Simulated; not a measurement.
## CsH (model cell, started as wurtzite): from the cell to its phonons

How does CsH (model cell, started as wurtzite) vibrate, and is this structure a minimum?

Calculated with an electronic-structure code; DFT PBEsol, scalar-relativistic, plane waves, PAW.

The structure was built from a prototype and need not be the compound's stable phase.

## 1. The structure

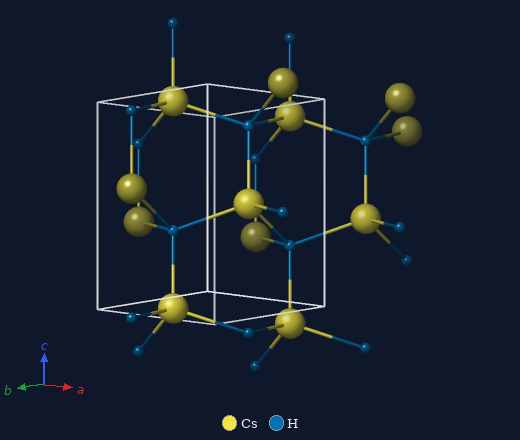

Start, viewed from a free direction; caesium yellow, hydrogen blue. 2×1×1 cells are drawn. Some periodic images of atoms are drawn too.

## 2. Bringing the structure to rest

The cell and atoms are relaxed, since residual forces and stress would shift the frequencies.

The input, input.yaml:

```yaml
crystal:
  lattice:
    - [4.71249, 0.0, 0.0]
    - [-2.35625, 4.08114, 0.0]
    - [0.0, 0.0, 7.6955]
  atoms:
    - { symbol: Cs, position: [0.333333, 0.666667, 0.0] }
    - { symbol: Cs, position: [0.666667, 0.333333, 0.5] }
    - { symbol: H, position: [0.333333, 0.666667, 0.375] }
    - { symbol: H, position: [0.666667, 0.333333, 0.875] }
kpoints:
  mp_grid: { grid: [6, 6, 4] }
hamiltonian:
  xc: pbesol
scf:
  occupations: { method: gaussian, width: 0.02 }
output:
  forces: true
  stress: true
  eigenvalues: true
  write_density: true
  write_potential: true
  elf: true
  volumetric_format: npy
relax:
  adjacent_minimum: "off"
  f_tol: 0.005
  max_steps: 80
  cell: { stress_tol: 0.05 }
```

On the command line:

```
$ dft run input.yaml --threads 4 --pin off --max-ram 7168MiB --backend cpu --events-out ev --progress --plain --runs-dir out
```

Numbers of over 12 decimals in the logs are rounded to 6 here.

Output:

```text
Warning: the atoms were moved onto the symmetric positions of the space group found under crystal.symmetry.tolerance 1.0e-5 (fractional; no operation is sought that the atoms, as they stand in a round, miss by more than twice it, and no atom is moved by as much as it), and the run uses the moved positions. Before a round's move an operation carried an atom to 4.71e-6 Å from where it should land, the largest such dist [...]
Engine: dft, aarch64-unknown-linux-gnu
Pseudopotentials: kind: paw
Pseudopotential: Cs, paw, valence charge 9, recommended cutoff 420 eV (normal), Cs.paw
Pseudopotential: H, paw, valence charge 1, recommended cutoff 420 eV (normal), H.paw
Functional definition: PBEsol
  exchange = pbesol_x
  correlation = pbesol_c
Crystal: 4 atoms, lattice volume = 148.002 Å³
Basis set: ecut = 420 eV, 2875 PW (Γ), exchange–correlation on 64×64×108 points (8 copies of the dense FFT grid, shifted against one another)
Bands: 14, of which v1, the nominal top of the filled ones, is band 10 counted from 1 (9 counted from 0)
Symmetry: 12 space group operations
Space group: P63mc (ITA 186), of the structure as read, at distance tolerance 5.3e-5 Å
k-points: 21 of 144 (time reversal used)
Non-local potential: Cs, projectors of the file, l = 0: 3, l = 1: 2, l = 2: 2, l = 3: 2
Non-local potential: H, projectors of the file, l = 0: 2, l = 1: 1
PAW form: soft (Blöchl's): semilocal exchange-correlation on the pseudo side does not see the compensation charge
PAW frozen core: Cs, regenerated for the run's functional, and the local potential with it (the file was generated under x = pbe(κ = 0.804, μ = 0.219515), c = pbe(β = 0.066725))
PAW one-centre angular grid: Cs, 194 points (default); XC on 64 Gauss nodes
PAW one-centre angular grid: H, 110 points (default); XC on 64 Gauss nodes
Initial density: superposition of atomic densities (neutral atoms: chi_scale 0, normalization atom), corrected by the library's trained network
Initial wavefunctions: pseudopotential atomic-orbital guess
Functional: x = pbesol(κ = 0.804, μ = 0.123457), c = pbesol(β = 0.046)
SCF iter   1: F=—  HF=-11203.303664 eV  |F-HF|=—  |Δ(HF+E_count)|=         —  Δρ=3.75e-3  dr2=2.30e-2  ethr=1.77e-3  ⟨swp⟩=7.3  Hψ=2004  notcnv=0
preconditioner: auto → Resta (q_TF=auto, 1.954 Å⁻¹)  ε∞=2.5  [insulator: Δε(μ)=2.987 eV  Ē_g=9.939 eV  σ=0.020 eV  W_gap=1.00  n_scr=22 (ndim 8)  ℏωp=12.2 eV  f_vac=0.136  D(μ)=0.00/eV (n_scr^D=0)  ε∞_Penn≈2.5]
SCF iter   2: F=—  HF=-11203.297774 eV  |F-HF|=—  |Δ(HF+E_count)|=   5.89e-3  Δρ=1.23e-3  dr2=2.62e-3  ethr=1.15e-4  ⟨swp⟩=2.1  Hψ=581  notcnv=0
SCF iter   3: F=—  HF=-11203.297990 eV  |F-HF|=—  |Δ(HF+E_count)|=   2.15e-4  Δρ=1.61e-4  dr2=3.81e-5  ethr=1.31e-5  ⟨swp⟩=2.0  Hψ=420  notcnv=0
SCF iter   4: F=—  HF=-11203.298193 eV  |F-HF|=—  |Δ(HF+E_count)|=   2.04e-4  Δρ=4.23e-5  dr2=4.45e-6  ethr=1.91e-7  ⟨swp⟩=2.0  Hψ=555  notcnv=0
SCF iter   5: F=—  HF=-11203.298212 eV  |F-HF|=—  |Δ(HF+E_count)|=   1.85e-5  Δρ=9.02e-6  dr2=1.35e-7  ethr=2.22e-8  ⟨swp⟩=2.0  Hψ=464  notcnv=0
SCF iter   6: F=-11203.298212 eV  HF=-11203.298212 eV  |F-HF|=2.48e-8  |Δ(HF+E_count)|=   3.49e-7  Δρ=1.96e-6  dr2=7.70e-9  ethr=5.00e-10  ⟨swp⟩=10.6  Hψ=2332  notcnv=0
SCF 1 converged in 6 iterations: F = -11203.298212 eV  dr2 = 7.70e-9
  greatest PAW one-centre occupation: 0.928 electrons in one spin orbital (limit 2), on the Cs atom at site 1 (counted from 0), in its partial waves of l = 0
relax step   1: F+E_penalty+E_count = -11203.29821230 eV  Δ(F+E_penalty+E_count) = +0.000e0 eV  max|allowed force component| = 1.990e-2 eV/Å  Δτ_max = 0.0000 Å  P = +0.650 GPa  Ω = 148.002 Å³  (6 SCF iters, dr2 threshold 1.00e-7 eV, accepted)
Crystal: 4 atoms, lattice volume = 154.456 Å³
Basis set: ecut = 420 eV, 2977 PW (Γ), exchange–correlation on 64×64×108 points (8 copies of the dense FFT grid, shifted against one another)
Initial density: handed on by an earlier stage of this run
Initial wavefunctions: those handed on with the density
iter 1 solved again at ethr=4.05e-5 eV; its pass at ethr=3.10e-3 eV (dr2=8.09e-3 eV) is discarded
SCF iter   1: F=—  HF=-11203.320458 eV  |F-HF|=—  |Δ(HF+E_count)|=         —  Δρ=1.84e-3  dr2=8.42e-3  ethr=4.05e-5  ⟨swp⟩=2.0  Hψ=2473  notcnv=0
preconditioner: auto → Resta (q_TF=auto, 1.941 Å⁻¹)  ε∞=2.4  [insulator: Δε(μ)=3.072 eV  Ē_g=9.967 eV  σ=0.020 eV  W_gap=1.00  n_scr=22 (ndim 8)  ℏωp=12.0 eV  f_vac=0.152  D(μ)=0.00/eV (n_scr^D=0)  ε∞_Penn≈2.4]
SCF iter   2: F=—  HF=-11203.318525 eV  |F-HF|=—  |Δ(HF+E_count)|=   1.93e-3  Δρ=6.32e-4  dr2=1.28e-3  ethr=4.05e-5  ⟨swp⟩=2.0  Hψ=420  notcnv=0
SCF iter   3: F=—  HF=-11203.318691 eV  |F-HF|=—  |Δ(HF+E_count)|=   1.67e-4  Δρ=1.81e-4  dr2=6.45e-5  ethr=6.38e-6  ⟨swp⟩=2.0  Hψ=420  notcnv=0
SCF iter   4: F=—  HF=-11203.318856 eV  |F-HF|=—  |Δ(HF+E_count)|=   1.65e-4  Δρ=2.21e-5  dr2=1.67e-6  ethr=3.23e-7  ⟨swp⟩=2.0  Hψ=539  notcnv=0
SCF iter   5: F=-11203.318864 eV  HF=-11203.318864 eV  |F-HF|=2.49e-7  |Δ(HF+E_count)|=   8.18e-6  Δρ=4.15e-6  dr2=5.94e-8  ethr=2.00e-9  ⟨swp⟩=13.0  Hψ=2692  notcnv=0
SCF 2 converged in 5 iterations: F = -11203.318864 eV  dr2 = 5.94e-8
relax step   2: F+E_penalty+E_count = -11203.31886432 eV  Δ(F+E_penalty+E_count) = -2.065e-2 eV  max|allowed force component| = 6.866e-3 eV/Å  Δτ_max = 0.0170 Å  P = +0.281 GPa  Ω = 154.456 Å³  energy of the carried Pulay correction = -8.523e-4 eV  (5 SCF iters, dr2 threshold 4.00e-7 eV, accepted)
Crystal: 4 atoms, lattice volume = 160.970 Å³
Basis set: ecut = 420 eV, 3151 PW (Γ), exchange–correlation on 64×64×108 points (8 copies of the dense FFT grid, shifted against one another)
iter 1 solved again at ethr=3.85e-5 eV; its pass at ethr=3.10e-3 eV (dr2=7.70e-3 eV) is discarded
SCF iter   1: F=—  HF=-11203.328278 eV  |F-HF|=—  |Δ(HF+E_count)|=         —  Δρ=1.72e-3  dr2=7.88e-3  ethr=3.85e-5  ⟨swp⟩=2.0  Hψ=2532  notcnv=0
preconditioner: auto → Resta (q_TF=auto, 1.927 Å⁻¹)  ε∞=2.4  [insulator: Δε(μ)=3.082 eV  Ē_g=9.977 eV  σ=0.020 eV  W_gap=1.00  n_scr=22 (ndim 8)  ℏωp=11.7 eV  f_vac=0.162  D(μ)=0.00/eV (n_scr^D=0)  ε∞_Penn≈2.4]
SCF iter   2: F=—  HF=-11203.326615 eV  |F-HF|=—  |Δ(HF+E_count)|=   1.66e-3  Δρ=5.83e-4  dr2=1.18e-3  ethr=3.85e-5  ⟨swp⟩=2.0  Hψ=420  notcnv=0
SCF iter   3: F=—  HF=-11203.326896 eV  |F-HF|=—  |Δ(HF+E_count)|=   2.80e-4  Δρ=1.79e-4  dr2=7.08e-5  ethr=5.89e-6  ⟨swp⟩=2.0  Hψ=420  notcnv=0
SCF iter   4: F=—  HF=-11203.327082 eV  |F-HF|=—  |Δ(HF+E_count)|=   1.87e-4  Δρ=2.15e-5  dr2=1.38e-6  ethr=3.54e-7  ⟨swp⟩=2.0  Hψ=539  notcnv=0
SCF iter   5: F=-11203.327090 eV  HF=-11203.327089 eV  |F-HF|=2.61e-7  |Δ(HF+E_count)|=   7.19e-6  Δρ=3.97e-6  dr2=6.07e-8  ethr=1.89e-9  ⟨swp⟩=12.9  Hψ=2713  notcnv=0
SCF 3 converged in 5 iterations: F = -11203.327090 eV  dr2 = 6.07e-8
  greatest PAW one-centre occupation: 0.927 electrons in one spin orbital (limit 2), on the Cs atom at site 1 (counted from 0), in its partial waves of l = 0
relax step   3: F+E_penalty+E_count = -11203.32708962 eV  Δ(F+E_penalty+E_count) = -8.225e-3 eV  max|allowed force component| = 2.253e-2 eV/Å  Δτ_max = 0.0122 Å  P = -0.039 GPa  Ω = 160.970 Å³  energy of the carried Pulay correction = -1.677e-3 eV  (5 SCF iters, dr2 threshold 3.78e-7 eV, accepted)
[... from here on, the SCF cycles and remarks between the steps are left out ...]
relax step   4: F+E_penalty+E_count = -11203.33544118 eV  Δ(F+E_penalty+E_count) = -8.352e-3 eV  max|allowed force component| = 3.424e-3 eV/Å  Δτ_max = 0.0543 Å  P = -0.026 GPa  Ω = 159.658 Å³  energy of the carried Pulay correction = -1.513e-3 eV  (6 SCF iters, dr2 threshold 5.06e-8 eV, accepted)
relax step   5: F+E_penalty+E_count = -11203.34863989 eV  Δ(F+E_penalty+E_count) = -1.320e-2 eV  max|allowed force component| = 7.077e-2 eV/Å  Δτ_max = 0.0431 Å  P = +0.012 GPa  Ω = 156.604 Å³  energy of the carried Pulay correction = -1.128e-3 eV  (6 SCF iters, dr2 threshold 1.20e-7 eV, accepted)
relax step   6: F+E_penalty+E_count = -11203.39286203 eV  Δ(F+E_penalty+E_count) = -4.422e-2 eV  max|allowed force component| = 6.215e-2 eV/Å  Δτ_max = 0.1348 Å  P = -0.131 GPa  Ω = 154.127 Å³  energy of the carried Pulay correction = -8.097e-4 eV  (6 SCF iters, dr2 threshold 3.13e-7 eV, accepted)
relax step   7: F+E_penalty+E_count = -11203.44442579 eV  Δ(F+E_penalty+E_count) = -5.156e-2 eV  max|allowed force component| = 7.070e-2 eV/Å  Δτ_max = 0.1175 Å  P = -0.106 GPa  Ω = 149.504 Å³  energy of the carried Pulay correction = -2.016e-4 eV  (5 SCF iters, dr2 threshold 4.00e-7 eV, accepted)
relax step   8: F+E_penalty+E_count = -11203.44378015 eV  Δ(F+E_penalty+E_count) = +6.456e-4 eV  max|allowed force component| = 7.534e-2 eV/Å  Δτ_max = 0.1502 Å  P = +0.276 GPa  Ω = 143.437 Å³  energy of the carried Pulay correction = +6.257e-4 eV  (6 SCF iters, dr2 threshold 3.12e-7 eV, rejected (line search))
relax step   9: F+E_penalty+E_count = -11203.45674832 eV  Δ(F+E_penalty+E_count) = -1.232e-2 eV  max|allowed force component| = 4.417e-3 eV/Å  Δτ_max = 0.0953 Å  P = -0.056 GPa  Ω = 147.658 Å³  energy of the carried Pulay correction = +4.653e-5 eV  (8 SCF iters, accepted)
relax step  10: F+E_penalty+E_count = -11203.46283284 eV  Δ(F+E_penalty+E_count) = -6.085e-3 eV  max|allowed force component| = 6.083e-4 eV/Å  Δτ_max = 0.0061 Å  P = +0.003 GPa  Ω = 146.529 Å³  energy of the carried Pulay correction = +1.999e-4 eV  (4 SCF iters, dr2 threshold 4.00e-7 eV, accepted)
relax step  11: F+E_penalty+E_count = -11203.46286400 eV  Δ(F+E_penalty+E_count) = -3.116e-5 eV  max|allowed force component| = 2.325e-3 eV/Å  Δτ_max = 0.0017 Å  P = -0.009 GPa  Ω = 146.789 Å³  energy of the carried Pulay correction = +1.645e-4 eV  (6 SCF iters, accepted)
Basis set: ecut = 420 eV, 2895 PW (Γ), exchange–correlation on 72×72×90 points (8 copies of the dense FFT grid, shifted against one another)
Initial wavefunctions: pseudopotential atomic-orbital guess (no wavefunctions were taken with the density)
iter 1 solved again at ethr=2.34e-7 eV; its pass at ethr=3.10e-3 eV (dr2=4.68e-5 eV) is discarded
SCF iter   1: F=—  HF=-11203.465861 eV  |F-HF|=—  |Δ(HF+E_count)|=         —  Δρ=3.11e-4  dr2=1.15e-5  ethr=2.34e-7  ⟨swp⟩=3.1  Hψ=2821  notcnv=0
preconditioner: auto → Resta (q_TF=auto, 1.957 Å⁻¹)  ε∞=2.5  [insulator: Δε(μ)=2.875 eV  Ē_g=10.133 eV  σ=0.020 eV  W_gap=1.00  n_scr=20 (ndim 8)  ℏωp=12.3 eV  f_vac=0.145  D(μ)=0.00/eV (n_scr^D=0)  ε∞_Penn≈2.5]
SCF iter   2: F=—  HF=-11203.467134 eV  |F-HF|=—  |Δ(HF+E_count)|=   1.27e-3  Δρ=1.59e-4  dr2=2.80e-6  ethr=5.75e-8  ⟨swp⟩=2.0  Hψ=512  notcnv=0
SCF iter   3: F=—  HF=-11203.467658 eV  |F-HF|=—  |Δ(HF+E_count)|=   5.24e-4  Δρ=5.90e-6  dr2=8.50e-9  ethr=1.40e-8  ⟨swp⟩=2.0  Hψ=523  notcnv=0
SCF iter   4: F=—  HF=-11203.467658 eV  |F-HF|=—  |Δ(HF+E_count)|=   1.94e-8  Δρ=4.97e-7  dr2=1.90e-10  ethr=4.25e-11  ⟨swp⟩=2.0  Hψ=500  notcnv=0
SCF iter   5: F=-11203.467658 eV  HF=-11203.467658 eV  |F-HF|=5.69e-10  |Δ(HF+E_count)|=   1.12e-8  Δρ=9.71e-8  dr2=3.05e-11  ethr=1.00e-12  ⟨swp⟩=7.5  Hψ=1728  notcnv=0
SCF 12 converged in 5 iterations: F = -11203.467658 eV  dr2 = 3.05e-11
relax step  12: F+E_penalty+E_count = -11203.46765816 eV  Δ(F+E_penalty+E_count) = -4.794e-3 eV  max|allowed force component| = 2.326e-3 eV/Å  Δτ_max = 0.0000 Å  P = +0.018 GPa  Ω = 146.789 Å³  stress off target by 3.35e-2 GPa  SCF on the basis re-selected at this cell (its energy is not comparable with the rows above)  (5 SCF iters)
basis re-selected at this cell: Δ(F+E_penalty+E_count) = -4.794e-3 eV, ΔP = +0.028 GPa vs the last step (what re-selecting the basis moved, of the pressure what is left beyond the Pulay correction that the steps carried, after the strain that the cell walked since its last selection, with what the two solves' SCF thresholds leave and, on support functions, any second-order correction that the steps lacked; it is no measure of the basis error at this ecutwfc). The dense FFT grid was sized anew with the basis: this SCF ran on 36×36×45 points, the steps before it on 32×32×54, so part of this shift can come from that change (see relax.cell in the input reference). [rest of the remark cut]
SCF converged after 5 iterations
Free energy (F): -11203.467658 eV
Harris-Foulkes:  -11203.467658 eV  (|F-HF|=5.69e-10)
Internal energy: -11203.467658 eV  (E = F + TS)
E sigma→0 (E₀):  -11203.467658 eV
Fermi energy:    3.797348 eV
--- Per-component energies (eV) ---
  E_band       = -135.888006
  E_kinetic    = 310.726572
  E_local      = -625.653699  (includes V_loc(G=0)·N_el)
  E_nonlocal   = 64.903215
  E_hartree    = 217.002140
  E_xc         = -363.163404
  E_vxc        = -275.400168  (∫ρ·V_xc dr)
  E_paw        = -9967.810793  (= ΣΔE_a)
  E_vpaw       = -44.466187  (= ΣTr[D̂ρ^β])
  E_aug_tail   = -0.002056  (compensation charges beyond the density's cutoff)
  E_ewald      = -839.757953
  E_core_change = 0.288320  (= ΣΔE_core)
  E_smearing   = -0.000000  (= −TS)
  E_closure    = -0.000000  (closes the sum)
  Σ components = -11203.467658   (vs F -11203.467658, Δ=0.00e0)
--- Forces (eV/Å), atoms counted from 1 ---
  atom   1  Cs     0.00000000    -0.00000000    -0.00232576
  atom   2  Cs    -0.00000000     0.00000000    -0.00232576
  atom   3  H     -0.00000000     0.00000000     0.00232577
  atom   4  H     -0.00000000    -0.00000000     0.00232577
  max |Σ_I F_I| component: 1.35e-8 eV/Å
--- Stress (GPa, compression-positive) ---
        0.033494       0.000000       0.000000
        0.000000       0.033494       0.000000
        0.000000       0.000000      -0.012678
  P = ⅓ Tr σ = 0.0181 GPa (0.181 kbar)
--- Band table (eV; the first three rows and the last of 21) ---
  k-point 0: bands = [... 6 lower, -5.4552, -5.2663, 0.9034, 1.4181, 6.5768, 6.7441, 6.7441, 7.5778]
  k-point 1: bands = [... 6 lower, -5.4929, -5.4211, 1.2239, 1.5883, 6.4722, 6.4722, 6.6467, 7.0471]
  k-point 2: bands = [... 6 lower, -5.5830, -5.5830, 1.6835, 1.6835, 6.5150, 6.5150, 6.5150, 6.5150]
  k-point 20: bands = [... 6 lower, -5.3330, -5.3330, 2.3591, 2.3591, 5.9043, 5.9043, 5.9158, 5.9158]
--- Relaxed structure (11 steps of the walk, 10 accepted, 1 SCFs on fresh bases) ---
  F+E_penalty+E_count = -11203.46765816 eV   max|allowed force component| = 2.326e-3 eV/Å   (the final SCF, on the basis selected at the relaxed cell)
  cell:  # Å, volume = 146.7885 Å³
    - [5.213787, 3.1938313845819876e-6, -1.654608245491962e-17]
    - [-2.606896, 4.515270, 8.273044525063466e-18]
    - [-2.701975303747297e-17, 0, 6.235266]
  atoms:
    - { symbol: Cs, position: [0.333333, 0.666667, -0.062194] }
    - { symbol: Cs, position: [0.666667, 0.333333, 0.437806] }
    - { symbol: H, position: [0.333333, 0.666667, 0.437194] }
    - { symbol: H, position: [0.666667, 0.333333, 0.937194] }
```

It took 22 s on 4 threads of Arm Neoverse V1, shared host; peak memory 0.41 GiB.

Step by step:

| step | energy less that of the first step (eV) | largest force component (eV/Å) | pressure (GPa) | volume (Å³) |
| --- | --- | --- | --- | --- |
| 1 | 0.0000 | 0.0199 | 0.65 | 148.00 |
| 2 | -0.0207 | 0.0069 | 0.28 | 154.46 |
| 3 | -0.0289 | 0.0225 | -0.04 | 160.97 |
| 4 | -0.0372 | 0.0034 | -0.03 | 159.66 |
| 5 | -0.0504 | 0.0708 | 0.01 | 156.60 |
| 6 | -0.0947 | 0.0622 | -0.13 | 154.13 |
| 7 | -0.1462 | 0.0707 | -0.11 | 149.50 |
| 8 | -0.1456 | 0.0753 | 0.28 | 143.44 |
| 9 | -0.1585 | 0.0044 | -0.06 | 147.66 |
| 10 | -0.1646 | 0.0006 | 0.00 | 146.53 |
| 11 | -0.1647 | 0.0023 | -0.01 | 146.79 |
| 12* | -0.1694 | 0.0023 | 0.02 | 146.79 |

Relaxation steps marked * repeat the geometry before them on a plane-wave basis chosen anew for their cell, so energy and pressure can jump there. Relaxation step 8 was tried and not accepted.

The run keeps the 12 symmetry operations that it works with, so distortions that break them were not tested.

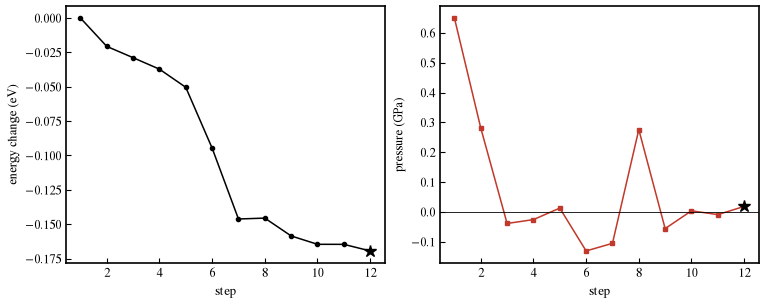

Energy and pressure along the relaxation. Stars mark steps on a basis chosen anew.

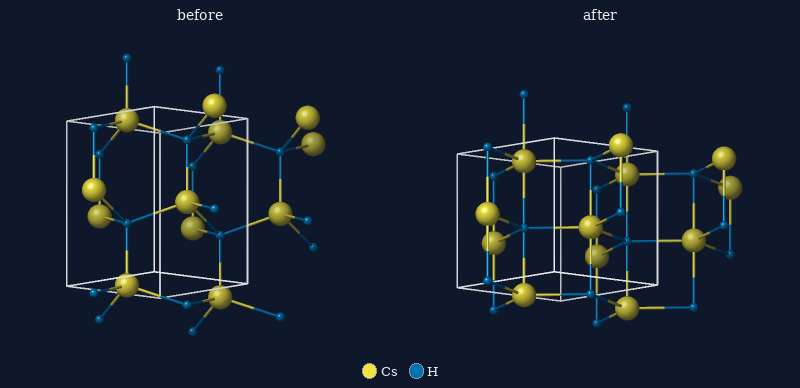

The structure before and after the relaxation, drawn at the same scale.

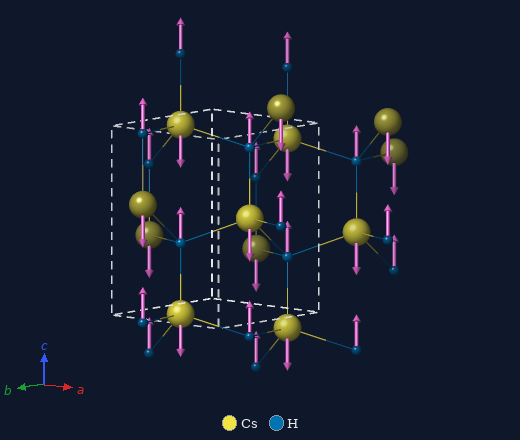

Displacements in the relaxation, exaggerated, measured against the changing cell; the longest in the cell stands for 0.39 Å. 2×1×1 cells are drawn. Some periodic images of atoms are drawn too.

| cell as run | before | after | change |
| --- | --- | --- | --- |
| a (Å) | 4.712 | 5.214 | +10.6 % |
| b (Å) | 4.712 | 5.214 | +10.6 % |
| c (Å) | 7.696 | 6.235 | -19.0 % |
| volume (Å³/atom) | 37.00 | 36.70 | -0.8 % |

The atoms that moved most (Å, as changes of fractional coordinates times the final cell):

| atom | dx | dy | dz | length |
| --- | --- | --- | --- | --- |
| Cs2 | 0.000 | 0.000 | -0.388 | 0.388 |
| H3 | 0.000 | 0.000 | 0.388 | 0.388 |
| H4 | 0.000 | 0.000 | 0.388 | 0.388 |
| Cs1 | 0.000 | 0.000 | -0.388 | 0.388 |

The relaxed structure:

```xyz
4
Lattice="5.2138 0.0000 0.0000 -2.6069 4.5153 0.0000 0.0000 0.0000 6.2353" Properties=species:S:1:pos:R:3 pbc="T T T"
Cs    0.0000    3.0102   -0.3878
Cs    2.6069    1.5051    2.7298
H     0.0000    3.0102    2.7260
H     2.6069    1.5051    5.8437
```

Numbers from this step:

```yaml
pressure: 0.01810 GPa
gap_on_the_k_mesh: 2.877 eV
volume_per_atom: 36.70 Å³
direct_gap_on_mesh: 3.018 eV
```

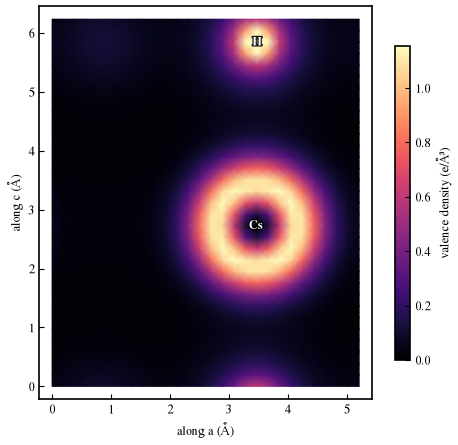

Valence density in the ac plane at fractional y = 0.333, with atoms of Cs and H within 0.2 Å of it. It is the smooth field of the valence electrons, not physical close to the nuclei.

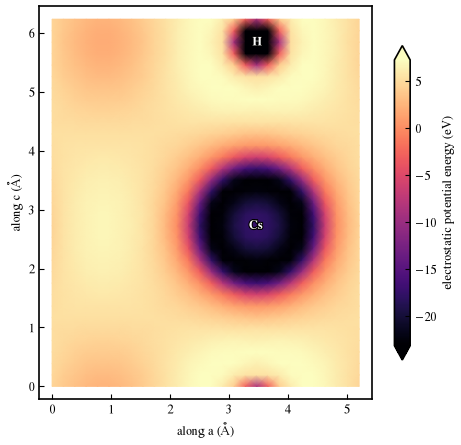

Electrostatic potential energy in the ac plane at fractional y = 0.333, with atoms of Cs and H within 0.2 Å of it. With pseudopotentials it is smooth inside the atoms' cores, unlike the true potential.

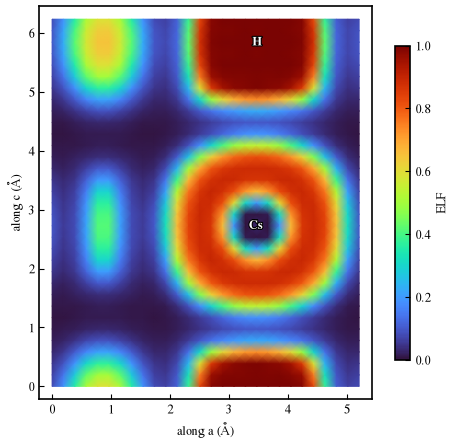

ELF in the ac plane at fractional y = 0.333, with atoms of Cs and H within 0.2 Å of it. It is the smooth field of the valence electrons, not physical close to the nuclei.

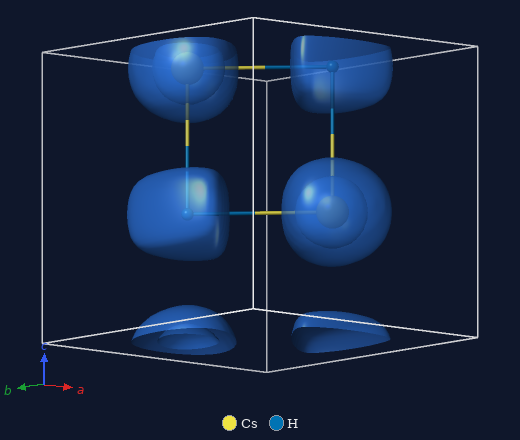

Surface of ELF = 0.85.

In this step the volume went from 37.00 to 36.70 Å³/atom.

(Continued in part 2 of 2.)

[Logs are printed without paths, hosts, clocks, repeated set-up lines and the standing remarks that a program may print on its own settings, such as how far it seeks lower states.]

[Hosts, paths, dates, database ids (printed as entryN), source tags and the programs' standing remarks are cut or masked in the printed files.]
